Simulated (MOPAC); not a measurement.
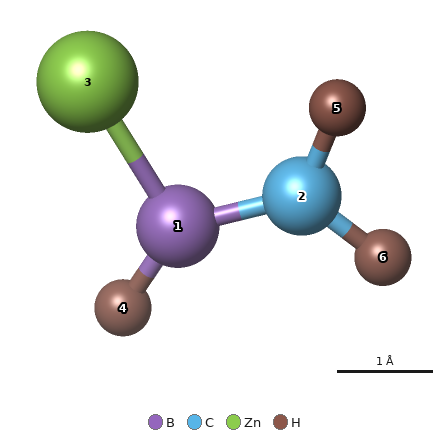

The structure as given in the input (ball-and-stick view, seen at a tilt; atoms are numbered from 1 in the order of the input). Sticks mark near contacts. Bond lengths as drawn: B–C 1.37 Å, B–H 1.13 Å, B–Zn 1.87 Å and C–H 1.09 to 1.10 Å.

# Run report: CH₃BZn, frequency calculation (part 1 of 2)

The run: frequency calculation of CH₃BZn. Method and program: PM3, closed shell, COSMO solvent dmso (MOPAC 23.2.5).

The geometry was optimised with PM3.

## What the program printed
```
MOPAC v23.2.5
PM3 CALCULATION RESULTS

 *  PM3        - The PM3 Hamiltonian to be used
 *  SINGLET    - SPIN STATE DEFINED AS A SINGLET
 *
 *
 *
 *                 CHARGE ON SYSTEM = 0
 *
 *
 *
 *  EPS=46.8   - USE COSMO IMPLICIT SOLVATION MODEL
 *  PRECISE    - TIGHTER CRITERIA TO BE USED
 *  FORCE      - FORCE CALCULATION SPECIFIED
 *  THREADS=1  - MULTI-THREADING NOT USED
 *  AUX        - OUTPUT AUXILIARY INFORMATION
 *  THERMO     - THERMODYNAMIC QUANTITIES TO BE CALCULATED
pm3 precise charge=0 thermo force eps=46.8 singlet aux(precision=6) t=10m threads=1

   ATOM   CHEMICAL          X               Y               Z
  NUMBER   SYMBOL      (ANGSTROMS)     (ANGSTROMS)     (ANGSTROMS)

     1       B         -0.25003700  *  -0.47408600  *  -0.39322800  *
     2       C          0.10971600  *   0.45024500  *   0.54634100  *
     3      Zn          1.34775900  *  -1.33492400  *  -0.82810400  *
     4       H         -1.19850900  *  -0.84127400  *  -0.87877600  *
     5       H          1.12537600  *   0.65654200  *   0.90611100  *
     6       H         -0.58280000  *   1.12157600  *   1.06055300  *

          CARTESIAN COORDINATES

    NO.       ATOM           X           Y           Z

     1         B         -0.2500     -0.4741     -0.3932
     2         C          0.1097      0.4502      0.5463
     3        Zn          1.3478     -1.3349     -0.8281
     4         H         -1.1985     -0.8413     -0.8788
     5         H          1.1254      0.6565      0.9061
     6         H         -0.5828      1.1216      1.0606

           Empirical Formula: C H3 B Zn  =     6 atoms

      MOLECULAR POINT GROUP   :   Cs

 SINGLET STATE CALCULATION

      RHF CALCULATION, NO. OF DOUBLY OCCUPIED LEVELS = 6

          HEAT OF FORMATION =      55.442668 KCALS/MOLE

          CARTESIAN COORDINATE DERIVATIVES

   NUMBER  ATOM         X            Y            Z

     1       B     -0.475137    -0.065791     1.739506
     2       C     -0.698943    -0.208991    -0.887709
     3      Zn     -0.002828     1.505993    -0.372406
     4       H     -0.156699    -0.681284    -0.700720
     5       H      1.018135     0.271392     0.305856
     6       H      0.315472    -0.821320    -0.084527

 DIPOLE           X         Y         Z       TOTAL
 POINT-CHG.    -1.217     4.903     0.004     5.052
 HYBRID         0.492     3.522    -0.137     3.559
 SUM           -0.725     8.425    -0.133     8.457

          GRADIENT NORM =   3.15399

                              **** WARNING ****

           GRADIENT IS VERY LARGE FOR A THERMO CALCULATION
           RESULTS ARE LIKELY TO BE INACCURATE IF THERE ARE
           ANY LOW-LYING VIBRATIONS (LESS THAN ABOUT 400CM-1)
           GRADIENT NORM SHOULD BE LESS THAN ABOUT 1.0 FOR THERMO
           TO GIVE ACCURATE RESULTS

          MOLECULAR WEIGHT =   91.22

          ROTATIONAL CONSTANTS IN CM(-1)

          A =    1.32820084   B =    0.17562303   C =    0.15512492

           PRINCIPAL MOMENTS OF INERTIA IN UNITS OF 10**(-40)*GRAM-CM**2

          A =       21.0757   B =      159.3911   C =      180.4530

          ORIENTATION OF MOLECULE IN FORCE CALCULATION

    NO.       ATOM         X         Y         Z

     1          B       0.1152   -1.2876    0.0005
     2          C       1.4814   -1.2876    0.0005
     3         Zn      -0.3456    0.5209    0.0005
     4          H      -0.7169   -2.0460   -0.0510
     5          H       2.1359   -0.4083    0.0460
     6          H       2.1069   -2.1833   -0.0350

    FIRST DERIVATIVES WILL BE USED IN THE CALCULATION OF SECOND DERIVATIVES

          ESTIMATED TIME TO COMPLETE CALCULATION =        0.84 SECONDS

    FOR POINT-GROUP Cs   THERE ARE   2 UNIQUE SYMMETRY FUNCTIONS.

 STEP:   1 TIME =     0.02 SECS, INTEGRAL =      0.02 TIME LEFT:    599.97
 STEP:   2 TIME =     0.03 SECS, INTEGRAL =      0.05 TIME LEFT:    599.94
 STEP:   3 TIME =     0.02 SECS, INTEGRAL =      0.07 TIME LEFT:    599.92
 STEP:   4 TIME =     0.02 SECS, INTEGRAL =      0.09 TIME LEFT:    599.89
 STEP:   5 TIME =     0.02 SECS, INTEGRAL =      0.12 TIME LEFT:    599.87
 STEP:   6 TIME =     0.02 SECS, INTEGRAL =      0.14 TIME LEFT:    599.85
 STEP:   7 TIME =     0.02 SECS, INTEGRAL =      0.16 TIME LEFT:    599.82
 STEP:   8 TIME =     0.02 SECS, INTEGRAL =      0.19 TIME LEFT:    599.80
 STEP:   9 TIME =     0.02 SECS, INTEGRAL =      0.21 TIME LEFT:    599.78
 STEP:  10 TIME =     0.02 SECS, INTEGRAL =      0.23 TIME LEFT:    599.75
 STEP:  11 TIME =     0.02 SECS, INTEGRAL =      0.26 TIME LEFT:    599.73
 STEP:  12 TIME =     0.02 SECS, INTEGRAL =      0.28 TIME LEFT:    599.71
 STEP:  13 TIME =     0.02 SECS, INTEGRAL =      0.30 TIME LEFT:    599.68
 STEP:  14 TIME =     0.02 SECS, INTEGRAL =      0.33 TIME LEFT:    599.66
 STEP:  15 TIME =     0.02 SECS, INTEGRAL =      0.35 TIME LEFT:    599.64
 STEP:  16 TIME =     0.02 SECS, INTEGRAL =      0.38 TIME LEFT:    599.61
 STEP:  17 TIME =     0.02 SECS, INTEGRAL =      0.40 TIME LEFT:    599.59
 STEP:  18 TIME =     0.02 SECS, INTEGRAL =      0.42 TIME LEFT:    599.57

(To convert to Hartree/Bohr^2, multiply by (10^(-21) x N x a0^2)/(4.184 x 627.51) =  0.0642)

           FORCE MATRIX IN MILLIDYNES/ANGSTROM

                  B  1       C  2      Zn  3       H  4       H  5       H  6
 ------------------------------------------------------------------------------
     B    1  10.761917
     C    2   7.727296  14.377722
    Zn    3   1.044128   0.636651   1.547471
     H    4   3.771227   0.535652   0.299121   4.266881
     H    5   0.338433   4.723848   0.174401   0.140794   5.222918
     H    6   0.421901   4.818737   0.052450   0.079474   0.581505   5.300677

          HEAT OF FORMATION =      55.442668 KCALS/MOLE

          ZERO POINT ENERGY      23.175 KCAL/MOL

           NORMAL COORDINATE ANALYSIS (Total motion = 1 Angstrom)

   Root No.       1         2         3         4         5         6         7         8

                 1 A'      1 A"      2 A'      3 A'      2 A"      4 A'      3 A"      5 A'

                 127.5     356.9     435.6     717.8     855.2     905.9     987.8    1323.5

           1   -0.0990    0.0008   -0.0399    0.0096    0.0006   -0.0252   -0.0003   -0.0720
           2   -0.0589    0.0009    0.2394    0.0074    0.0006    0.0799   -0.0003   -0.0057
           3   -0.0005   -0.0811    0.0006    0.0007   -0.0633    0.0006    0.0347    0.0001
           4   -0.0906   -0.0002   -0.0244    0.0010   -0.0001   -0.0068    0.0011    0.0147
           5    0.1421   -0.0000    0.0544   -0.0294   -0.0001   -0.0678    0.0010    0.0050
           6   -0.0003    0.0139    0.0006   -0.0005    0.0097   -0.0015   -0.1050   -0.0002
           7    0.0353   -0.0000    0.0130    0.0017    0.0000    0.0007   -0.0000   -0.0010
           8   -0.0207   -0.0001   -0.0509   -0.0051    0.0000    0.0002   -0.0000    0.0011
           9    0.0001    0.0066   -0.0002   -0.0001   -0.0003    0.0002    0.0004   -0.0001
          10    0.0072   -0.0021   -0.0627   -0.2687   -0.0049    0.2711    0.0000   -0.0619
          11   -0.1647   -0.0019    0.2421    0.3128   -0.0044   -0.2603    0.0001   -0.0224
          12    0.0010    0.2029   -0.0020    0.0016    0.4750    0.0012   -0.0028    0.0015
          13   -0.1830    0.0032    0.1503   -0.2063   -0.0029   -0.1979   -0.0040    0.3840
          14    0.2206    0.0030   -0.0806    0.1409   -0.0026    0.0885   -0.0039   -0.2424
          15   -0.0018   -0.3104    0.0036   -0.0019    0.2810   -0.0025    0.4056   -0.0001
          16    0.0246   -0.0041   -0.2110    0.2492    0.0017    0.2312   -0.0046    0.3392
          17    0.2225   -0.0036   -0.0762    0.1501    0.0016    0.1066   -0.0043    0.1941
          18    0.0014    0.3850   -0.0035    0.0038   -0.1706    0.0023    0.4515    0.0050

   Root No.       9        10        11        12

                 6 A'      7 A'      8 A'      9 A'

                1576.6    2782.2    3033.8    3108.2

           1   -0.1692   -0.0658    0.0003   -0.0040
           2   -0.0032   -0.0499   -0.0019   -0.0011
           3   -0.0016    0.0006   -0.0008    0.0010
           4    0.1888    0.0049   -0.0097    0.0455
           5   -0.0024   -0.0003   -0.0608   -0.0124
           6    0.0011   -0.0009   -0.0000    0.0004
           7   -0.0009   -0.0001   -0.0002    0.0001
           8    0.0017   -0.0005    0.0001    0.0000
           9    0.0001   -0.0001    0.0000   -0.0002
          10   -0.1477    0.6528    0.0115    0.0004
          11   -0.0637    0.5906    0.0084    0.0035
          12   -0.0012    0.0168   -0.0020    0.0023
          13   -0.1131   -0.0078    0.3402   -0.2069
          14    0.2192   -0.0055    0.4352   -0.3214
          15   -0.0004   -0.0038    0.0095   -0.0063
          16   -0.1135    0.0117   -0.2236   -0.2982
          17   -0.2028   -0.0176    0.2938    0.4762
          18   -0.0041   -0.0009    0.0012    0.0019

           MASS-WEIGHTED COORDINATE ANALYSIS (NORMAL COORDINATES)

   Root No.       1         2         3         4         5         6         7         8

                 1 A'      1 A"      2 A'      3 A'      2 A"      4 A'      3 A"      5 A'

                 127.5     356.9     435.6     717.8     855.2     905.9     987.8    1323.5

           1   -0.3746    0.0041   -0.1309    0.0547    0.0034   -0.1329   -0.0016   -0.3628
           2   -0.2227    0.0049    0.7860    0.0419    0.0030    0.4226   -0.0015   -0.0287
           3   -0.0019   -0.4419    0.0019    0.0041   -0.3371    0.0033    0.1585    0.0007
           4   -0.3613   -0.0011   -0.0845    0.0062   -0.0006   -0.0378    0.0051    0.0780
           5    0.5669   -0.0002    0.1884   -0.1762   -0.0005   -0.3778    0.0048    0.0268
           6   -0.0011    0.0798    0.0021   -0.0033    0.0542   -0.0085   -0.5062   -0.0009
           7    0.3289   -0.0006    0.1048    0.0238    0.0001    0.0092   -0.0001   -0.0123
           8   -0.1924   -0.0014   -0.4109   -0.0719    0.0001    0.0032   -0.0000    0.0137
           9    0.0011    0.0882   -0.0015   -0.0010   -0.0044    0.0021    0.0044   -0.0012
          10    0.0083   -0.0034   -0.0628   -0.4672   -0.0079    0.4376    0.0000   -0.0952
          11   -0.1903   -0.0031    0.2427    0.5438   -0.0072   -0.4201    0.0001   -0.0345
          12    0.0011    0.3375   -0.0021    0.0029    0.7728    0.0020   -0.0039    0.0024
          13   -0.2114    0.0053    0.1506   -0.3587   -0.0047   -0.3194   -0.0056    0.5910
          14    0.2549    0.0049   -0.0808    0.2449   -0.0043    0.1429   -0.0054   -0.3730
          15   -0.0021   -0.5163    0.0036   -0.0033    0.4571   -0.0040    0.5664   -0.0002
          16    0.0284   -0.0068   -0.2115    0.4332    0.0028    0.3732   -0.0064    0.5220
          17    0.2571   -0.0061   -0.0764    0.2610    0.0027    0.1721   -0.0060    0.2987
          18    0.0016    0.6403   -0.0035    0.0066   -0.2776    0.0037    0.6306    0.0077

   Root No.       9        10        11        12

                 6 A'      7 A'      8 A'      9 A'

                1576.6    2782.2    3033.8    3108.2

           1   -0.5930   -0.2340    0.0012   -0.0188
           2   -0.0111   -0.1773   -0.0088   -0.0050
           3   -0.0055    0.0022   -0.0037    0.0045
           4    0.6976    0.0183   -0.0480    0.2248
           5   -0.0087   -0.0010   -0.3009   -0.0611
           6    0.0042   -0.0034   -0.0001    0.0019
           7   -0.0081   -0.0012   -0.0027    0.0009
           8    0.0145   -0.0039    0.0014    0.0001
           9    0.0012   -0.0011    0.0000   -0.0022
          10   -0.1580    0.7084    0.0165    0.0006
          11   -0.0682    0.6408    0.0120    0.0050
          12   -0.0013    0.0182   -0.0029    0.0032
          13   -0.1211   -0.0085    0.4874   -0.2960
          14    0.2346   -0.0060    0.6236   -0.4598
          15   -0.0004   -0.0041    0.0136   -0.0090
          16   -0.1215    0.0127   -0.3204   -0.4267
          17   -0.2170   -0.0191    0.4209    0.6813
          18   -0.0043   -0.0009    0.0017    0.0027

          DESCRIPTION OF VIBRATIONS

 VIBRATION          1    1A'         ATOM PAIR     ENERGY CONTRIBUTION    RADIAL
 FREQUENCY           127.48         C 2 -- Zn3         +23.2% (594.0%)     99.7%
 TRANSITION DIPOLE   2.4111         C 2 -- H 5         +22.3% (582.5%)     21.5%
 TRAVEL (Ang.)       0.3532         B 1 -- C 2         +21.6% (573.1%)      0.0%
 REDUCED MASS        4.2397         C 2 -- H 6         +13.5% (452.5%)     91.7%
 EFFECTIVE MASS    209.0942         B 1 -- Zn3         +11.4% (416.1%)      4.2%
 FORCE CONSTANT      0.0406

 VIBRATION          2    1A"         ATOM PAIR     ENERGY CONTRIBUTION    RADIAL
 FREQUENCY           356.87         C 2 -- H 6         +32.9% (116.6%)      0.1%
 TRANSITION DIPOLE   1.6461         C 2 -- H 5         +30.0% (111.3%)      0.1%
 TRAVEL (Ang.)       0.5307         B 1 -- H 4         +26.3% (104.2%)      0.1%
 REDUCED MASS        0.6709         B 1 -- C 2          +6.1% ( 50.1%)      0.0%
 EFFECTIVE MASS      3.2568
 FORCE CONSTANT      0.0503

 VIBRATION          3    2A'         ATOM PAIR     ENERGY CONTRIBUTION    RADIAL
 FREQUENCY           435.58         B 1 -- Zn3         +32.9% (131.5%)     99.7%
 TRANSITION DIPOLE   1.0416         B 1 -- C 2         +29.0% (123.5%)      0.6%
 TRAVEL (Ang.)       0.1543         B 1 -- H 4         +16.0% ( 91.9%)     33.2%
 REDUCED MASS        6.5013         C 2 -- H 5          +9.0% ( 69.0%)      4.5%
 EFFECTIVE MASS     20.5209
 FORCE CONSTANT      0.7267

 VIBRATION          4    3A'         ATOM PAIR     ENERGY CONTRIBUTION    RADIAL
 FREQUENCY           717.80         C 2 -- H 6         +31.8% ( 76.0%)      3.5%
 TRANSITION DIPOLE   0.8052         B 1 -- H 4         +31.3% ( 75.3%)      0.4%
 TRAVEL (Ang.)       0.4958         C 2 -- H 5         +28.7% ( 72.1%)      4.6%
 REDUCED MASS        0.3821         B 1 -- C 2          +4.1% ( 27.2%)      4.7%
 EFFECTIVE MASS      1.7270
 FORCE CONSTANT      0.1160

 VIBRATION          5    2A"         ATOM PAIR     ENERGY CONTRIBUTION    RADIAL
 FREQUENCY           855.17         B 1 -- H 4         +69.6% ( 73.7%)      0.1%
 TRANSITION DIPOLE   0.5473         C 2 -- H 5         +16.2% ( 35.6%)      0.1%
 TRAVEL (Ang.)       0.3789         C 2 -- H 6          +8.5% ( 25.8%)      0.1%
 REDUCED MASS        0.5494         B 1 -- C 2          +3.1% ( 15.7%)      0.0%
 EFFECTIVE MASS      1.6631
 FORCE CONSTANT      0.2367

 VIBRATION          6    4A'         ATOM PAIR     ENERGY CONTRIBUTION    RADIAL
 FREQUENCY           905.87         B 1 -- H 4         +26.3% ( 66.7%)      2.1%
 TRANSITION DIPOLE   1.5585         C 2 -- H 6         +21.3% ( 60.2%)      9.9%
 TRAVEL (Ang.)       0.2965         B 1 -- C 2         +18.1% ( 55.5%)      1.4%
 REDUCED MASS        0.8467         C 2 -- H 5         +17.6% ( 54.6%)     17.8%
 EFFECTIVE MASS      4.3795         C 2 -- Zn3         +10.5% ( 42.3%)     37.3%
 FORCE CONSTANT      0.4093

 VIBRATION          7    3A"         ATOM PAIR     ENERGY CONTRIBUTION    RADIAL
 FREQUENCY           987.75         C 2 -- H 6         +46.6% ( 69.0%)      0.1%
 TRANSITION DIPOLE   0.2687         C 2 -- H 5         +38.0% ( 62.3%)      0.1%
 TRAVEL (Ang.)       0.2539         B 1 -- C 2          +8.3% ( 29.1%)      0.0%
 REDUCED MASS        1.0589         C 2 -- Zn3          +6.5% ( 25.8%)      0.0%
 EFFECTIVE MASS      2.8878
 FORCE CONSTANT      0.6087
```

The MOPAC run behind this (6 atoms in its input) needed 0.46 s of wall time on one thread of Arm Neoverse N1. Command: `mopac calc.mop`. The host was shared, so the time is rough.
